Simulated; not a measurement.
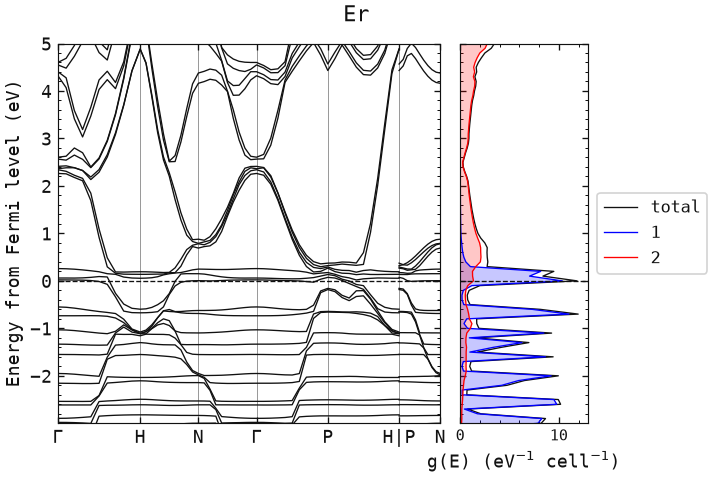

Band structure and density of states. Energies are counted from the Fermi level. The partial curves are projected on Löwdin-orthogonalised atomic shells.

System: Er, space group Im-3m, 1 atom in the cell, bcc type; a = 3.52 Å, b = 3.52 Å, c = 3.52 Å, α = 109.47°, β = 109.47°, γ = 109.47°.

Computed with an electronic-structure code: DFT PBE, spin-orbit coupling, plane waves, PAW, 14×14×14 k mesh, 600 eV cutoff.

The numbered curves are projections. Which is which? The candidates: Er 4f, Er 5d.

Answer. 1 is Er 4f; 2 is Er 5d.

Does this material conduct, going by its bands?

Answer. A metal: bands cross the Fermi level along this path.

The run is magnetic, with a net spin moment of 2.0 μB a cell, so time reversal doesn't pair the spinor levels. The run may have settled in a state above the lowest, so this need not be the ground state.

Run time: the PBE single point with spin-orbit coupling behind this took 2.8 min of wall time on 4 threads (processor not recorded). The program was a development build.
